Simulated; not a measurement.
# WH₄Cl₂O: geometry relaxation (part 2 of 2)

Continued. System: WH₄Cl₂O. Method: RKS B3LYP-D4/def2-SVP. The input holds or restrains some coordinates. It belongs to a series of runs on one base structure; here: pulled along the bonds that form and break, towards end B.

Geometry of the input (Å):
```
W  0.0000  0.0000  0.0000
Cl 1.1194  0.0000  2.3356
H  1.8219  0.0000  0.6057
Cl 0.0000  2.3900  0.0000
H  -1.7200  0.0000  0.0000
H  0.0000  -1.7200  0.0000
O  0.0000  0.0000  -1.9400
H  0.5278  0.7924  -2.2771
```

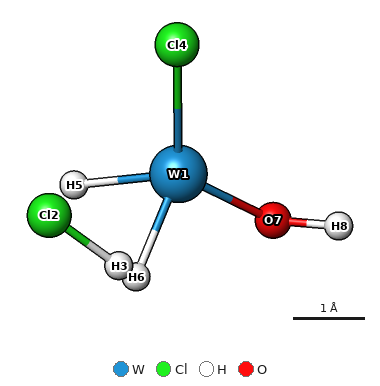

Figure 1. The geometry at step 10 of the log (ball-and-stick view, seen at a tilt; atoms are numbered from 1 in the order of the input).

Trajectory as extended XYZ (Å, eV, eV/Å), 18 frames, from step=1 to step=18
```
8
Properties=species:S:1:pos:R:3:forces:R:3 step=1 energy=-28973.36301
W     0.0000    0.0000    0.0000    1.4640   4.0201  -3.2633
Cl    1.1194    0.0000    2.3356   -1.0162   0.4642  -0.4750
H     1.8219    0.0000    0.6057   -0.4573  -2.0709  -0.3649
Cl    0.0000    2.3900    0.0000    0.0470  -0.3671   0.2298
H    -1.7200    0.0000    0.0000   -0.4261  -1.9078   1.1624
H     0.0000   -1.7200    0.0000   -0.0313  -0.0863   0.1758
O     0.0000    0.0000   -1.9400    1.3935   1.1476   2.4231
H     0.5278    0.7924   -2.2771   -0.9736  -1.1999   0.1122
8
Properties=species:S:1:pos:R:3:forces:R:3 step=2 energy=-28973.36454
W    -0.1386    0.0195   -0.1358    3.1299   2.3927  -0.7952
Cl    1.1898    0.0025    2.3726   -0.1116   0.2945  -1.4587
H     1.8984   -0.0109    0.7029   -1.2177  -1.0641   0.8704
Cl   -0.0004    2.3891    0.0006    0.1763  -0.2379   0.5205
H    -1.7281   -0.0100    0.0054   -1.9281  -1.5295   0.8140
H    -0.0008   -1.7196    0.0003   -0.1024   0.3343   0.4825
O     0.0044    0.0031   -1.9445    0.7041   0.6961  -0.3138
H     0.5245    0.7888   -2.2771   -0.6504  -0.8860  -0.1196
8
Properties=species:S:1:pos:R:3:forces:R:3 step=3 energy=-28972.99354
W    -0.2666    0.0336   -0.2822    4.3909   2.0347   4.4392
Cl    1.2916    0.0001    2.3921    0.8228   0.1033  -2.3975
H     1.9503   -0.0149    0.8425   -1.5943  -0.4169   2.2376
Cl    0.0019    2.3875    0.0068    0.1555  -0.6601   0.5177
H    -1.7539   -0.0194    0.0089   -3.9156  -1.3974   0.7334
H    -0.0019   -1.7139    0.0065   -0.2952   0.8735   0.2749
O     0.0055    0.0044   -1.9696    0.5899  -0.1182  -5.3666
H     0.5222    0.7849   -2.2808   -0.1540  -0.4189  -0.4387
8
Properties=species:S:1:pos:R:3:forces:R:3 step=4 energy=-28973.60629
W    -0.3669    0.0650   -0.4001    2.8642   2.0841   5.9041
Cl    1.4367   -0.0050    2.4098    1.1333   0.0066  -2.6048
H     1.9854   -0.0166    1.0342   -1.3063  -0.1327   2.8047
Cl    0.0049    2.3706    0.0169    0.1216  -1.0363   0.3684
H    -1.8338   -0.0433    0.0182   -3.5653  -1.3786   0.7668
H    -0.0107   -1.6883    0.0079   -0.3142   1.3161  -0.0445
O     0.0061   -0.0031   -2.0578    0.6513  -0.8847  -6.5406
H     0.5274    0.7831   -2.3049    0.4154   0.0256  -0.6541
8
Properties=species:S:1:pos:R:3:forces:R:3 step=5 energy=-28975.05236
W    -0.4295    0.2004   -0.4684   -0.3508  -1.1645   1.5150
Cl    1.5966   -0.0177    2.4634    0.0882   0.0138  -0.0531
H     1.9853   -0.0328    1.2192   -0.1348  -0.0827   0.2088
Cl    0.0264    2.3062    0.0618    0.3712   0.9480   0.7777
H    -1.9604   -0.1812    0.0596   -0.3621  -0.5607   0.2127
H    -0.0371   -1.5192   -0.0177   -0.1683   1.2880   0.1170
O    -0.0028   -0.0279   -2.1835    0.3142  -0.1689  -2.1948
H     0.5705    0.7347   -2.4100    0.2424  -0.2730  -0.5834
8
Properties=species:S:1:pos:R:3:forces:R:3 step=6 energy=-28975.45797
W    -0.4227    0.2106   -0.4941   -0.5337   0.8246   0.2940
Cl    1.5801   -0.0196    2.4847    0.3181  -0.0491  -0.8492
H     1.9455   -0.0706    1.1999   -0.3806  -0.0278   0.9793
Cl    0.0708    2.3451    0.1730   -0.0118  -0.4189   0.2908
H    -1.9422   -0.3186    0.0725    0.3247  -0.1666  -0.0292
H    -0.0388   -1.3452    0.0693    0.1245   0.1503   0.1951
O    -0.0611   -0.0092   -2.2670    0.4181   0.2695  -0.5406
H     0.6175    0.6699   -2.5141   -0.2593  -0.5819  -0.3401
8
Properties=species:S:1:pos:R:3:forces:R:3 step=7 energy=-28975.66192
W    -0.4503    0.3239   -0.5347   -0.0812  -0.2740   0.2053
Cl    1.5210   -0.0470    2.4728    0.3584  -0.0900  -0.7550
H     1.8868   -0.1387    1.1935   -0.3788   0.0296   0.9242
Cl    0.0819    2.3815    0.2932   -0.1842  -0.2935   0.0651
H    -1.8516   -0.4213    0.1026    0.2959   0.2094  -0.1096
H     0.0302   -1.1751    0.1347   -0.0067   0.4419  -0.1175
O    -0.0944   -0.0325   -2.3036    0.5550   0.7120  -0.0985
H     0.6254    0.5716   -2.6342   -0.5584  -0.7354  -0.1140
8
Properties=species:S:1:pos:R:3:forces:R:3 step=8 energy=-28975.73686
W    -0.4096    0.3583   -0.5446    0.0239   0.1899  -0.2693
Cl    1.4670   -0.0063    2.5131    0.4883  -0.2890  -1.0303
H     1.8393   -0.2290    1.2357   -0.4722   0.2013   1.2317
Cl    0.0560    2.3702    0.4249   -0.1853  -0.2858  -0.1028
H    -1.7817   -0.4025    0.0861    0.1490   0.0680   0.0535
H     0.1746   -1.0757    0.1345   -0.0485   0.1218  -0.1331
O    -0.2028    0.0062   -2.3497    1.3491   0.8025  -0.1440
H     0.6063    0.4413   -2.7758   -1.3042  -0.8087   0.3943
8
Properties=species:S:1:pos:R:3:forces:R:3 step=9 energy=-28975.82970
W    -0.3668    0.4152   -0.5627   -0.1276  -0.0672  -0.1756
Cl    1.4096   -0.0549    2.5496    0.3726  -0.2043  -0.7042
H     1.7934   -0.2821    1.2935   -0.3626   0.1480   0.8663
Cl    0.0091    2.4187    0.4487   -0.0757  -0.2059  -0.0937
H    -1.6702   -0.3914    0.1448    0.0952   0.1019  -0.0061
H     0.2573   -1.0142    0.0865    0.0205   0.1535  -0.0988
O    -0.2380    0.0136   -2.3629    1.1664   0.6261  -0.2267
H     0.5546    0.3574   -2.8734   -1.0888  -0.5521   0.4389
8
Properties=species:S:1:pos:R:3:forces:R:3 step=10 energy=-28975.86867
W    -0.3306    0.4385   -0.5677   -0.1006   0.0301  -0.0820
Cl    1.3810    0.0227    2.5774    0.3982  -0.5200  -0.9907
H     1.6972   -0.4409    1.3510   -0.3924   0.4522   1.1340
Cl   -0.0120    2.4350    0.4647   -0.0454  -0.0935  -0.0865
H    -1.5976   -0.3827    0.1782    0.0435   0.0318  -0.0041
H     0.3815   -0.9667    0.0361    0.0378   0.0654  -0.0053
O    -0.2474    0.0238   -2.3603    0.6455   0.3265  -0.2015
H     0.4769    0.3328   -2.9551   -0.5867  -0.2925   0.2361
8
Properties=species:S:1:pos:R:3:forces:R:3 step=11 energy=-28975.92054
W    -0.2893    0.4780   -0.5772   -0.0429  -0.1581  -0.0516
Cl    1.2958   -0.0597    2.6125    0.3517  -0.3576  -0.7238
H     1.6305   -0.5122    1.3987   -0.3440   0.3518   0.9036
Cl   -0.0326    2.4866    0.4319    0.0031   0.0209   0.0074
H    -1.5085   -0.3668    0.2194    0.0501   0.0061  -0.0095
H     0.5461   -0.8627    0.0377   -0.0720   0.1106  -0.1250
O    -0.2616    0.0051   -2.3542    0.3944   0.2034  -0.1330
H     0.3687    0.2941   -3.0446   -0.3403  -0.1770   0.1320
8
Properties=species:S:1:pos:R:3:forces:R:3 step=12 energy=-28975.92254
W    -0.2503    0.4975   -0.5757   -0.0065  -0.2798  -0.1497
Cl    1.2835    0.0087    2.6404    0.2960  -0.7233  -1.0762
H     1.5044   -0.6435    1.4696   -0.3160   0.7106   1.1754
Cl   -0.0289    2.5153    0.4208    0.0075   0.0543   0.0240
H    -1.4231   -0.3903    0.2426    0.0249   0.0299  -0.0036
H     0.6459   -0.8323   -0.0181   -0.0080   0.1260   0.0175
O    -0.2541    0.0027   -2.3436    0.3279   0.2855  -0.2511
H     0.2717    0.3043   -3.1119   -0.3258  -0.2032   0.2636
8
Properties=species:S:1:pos:R:3:forces:R:3 step=13 energy=-28975.96814
W    -0.1796    0.4969   -0.5945   -0.0524  -0.1959  -0.1735
Cl    1.1890   -0.0019    2.6981    0.1871  -0.5107  -0.6550
H     1.3921   -0.6856    1.5688   -0.1934   0.4847   0.7349
Cl    0.0155    2.5222    0.3958    0.0199   0.0100  -0.0010
H    -1.3047   -0.4092    0.2715    0.0368   0.0231  -0.0387
H     0.7981   -0.7811   -0.0542    0.0016   0.1131   0.0318
O    -0.2677   -0.0121   -2.3568    0.4287   0.4779  -0.6697
H     0.1065    0.3332   -3.2045   -0.4283  -0.4020   0.7711
8
Properties=species:S:1:pos:R:3:forces:R:3 step=14 energy=-28975.98409
W    -0.1348    0.5087   -0.6122    0.0147  -0.0745  -0.0061
Cl    1.1409   -0.0226    2.7034    0.1453  -0.5885  -0.5989
H     1.2691   -0.7647    1.5939   -0.1471   0.6074   0.7872
Cl    0.0556    2.5411    0.3669   -0.0219  -0.0367  -0.0451
H    -1.2161   -0.4367    0.2635    0.0094   0.0316  -0.0186
H     0.9261   -0.6654   -0.0040   -0.0330   0.0193  -0.1872
O    -0.2716   -0.0317   -2.3615    0.1450   0.1959  -0.0106
H    -0.0202    0.3336   -3.2258   -0.1126  -0.1545   0.0793
8
Properties=species:S:1:pos:R:3:forces:R:3 step=15 energy=-28975.99349
W    -0.0617    0.5233   -0.6177    0.0062  -0.3032  -0.3273
Cl    0.9981   -0.0594    2.7778    0.2209  -0.6397  -0.8179
H     1.2125   -0.7860    1.6675   -0.2345   0.6419   0.8713
Cl    0.0960    2.5653    0.3411    0.0246   0.0313   0.0560
H    -1.1187   -0.4358    0.2715    0.0358   0.0163   0.0186
H     1.0861   -0.6234   -0.1062   -0.0671   0.1345   0.0407
O    -0.2726   -0.0482   -2.3509    0.1214   0.5341  -0.5976
H    -0.1906    0.3266   -3.2588   -0.1073  -0.4151   0.7562
8
Properties=species:S:1:pos:R:3:forces:R:3 step=16 energy=-28976.02428
W    -0.0269    0.5604   -0.6359   -0.0279  -0.0053   0.1116
Cl    0.9616   -0.0723    2.7638    0.0982  -0.6783  -0.6929
H     1.0284   -0.8607    1.6831   -0.0819   0.6790   0.8052
Cl    0.1215    2.5835    0.3671    0.0031   0.0206  -0.0135
H    -0.9635   -0.4667    0.3133   -0.0179   0.0265  -0.0739
H     1.1897   -0.4947   -0.1425    0.0616  -0.0067  -0.0083
O    -0.2850   -0.0222   -2.3450    0.0030   0.0632  -0.2782
H    -0.2766    0.2350   -3.2797   -0.0382  -0.0989   0.1501
8
Properties=species:S:1:pos:R:3:forces:R:3 step=17 energy=-28976.02015 accepted=F
W     0.0082    0.5580   -0.6202    0.0104   0.2965  -0.3259
Cl    0.9200   -0.1058    2.7913    0.1270  -0.5895  -0.6552
H     1.0466   -0.8692    1.7015   -0.1318   0.6054   0.7250
Cl    0.1270    2.5934    0.3522    0.0170   0.0493   0.1373
H    -0.9880   -0.4571    0.2752    0.0263  -0.0953  -0.0136
H     1.2562   -0.4702   -0.1289   -0.0422  -0.0643   0.0060
O    -0.2529    0.0442   -2.3485   -0.0135  -0.2480   0.0551
H    -0.3679    0.1691   -3.2984    0.0069   0.0459   0.0712
8
Properties=species:S:1:pos:R:3:forces:R:3 step=18 energy=-28976.03301
W    -0.0109    0.5752   -0.6288   -0.0160  -0.0897  -0.1292
Cl    0.9483   -0.0903    2.7723    0.0989  -0.6271  -0.6601
H     1.0291   -0.8649    1.6855   -0.0912   0.6332   0.7571
Cl    0.1254    2.5980    0.3756    0.0077   0.0338   0.0364
H    -0.9713   -0.4625    0.2822   -0.0005   0.0256  -0.0120
H     1.2147   -0.4792   -0.1425    0.0105   0.0264   0.0063
O    -0.2729   -0.0079   -2.3377    0.0131   0.0371  -0.0764
H    -0.3133    0.1941   -3.2824   -0.0224  -0.0392   0.0779
```

Key numbers

| quantity | value |
| --- | --- |
| outcome | converged under the restraints of the input |
| total energy | −28976.0333 eV |
| mean-field energy | −28975.7053 eV |
| largest force (length of the vector) at the end, held atoms and coordinates included | 0.991 eV/Å |
| hardware | 2 threads of Intel Xeon @ 2.50GHz (Skylake/Cascade Lake), 32 GiB of memory available, shared host |
| wall time | 2.1 min (CPU time 4 min) |
| peak memory | 0.25 GiB |
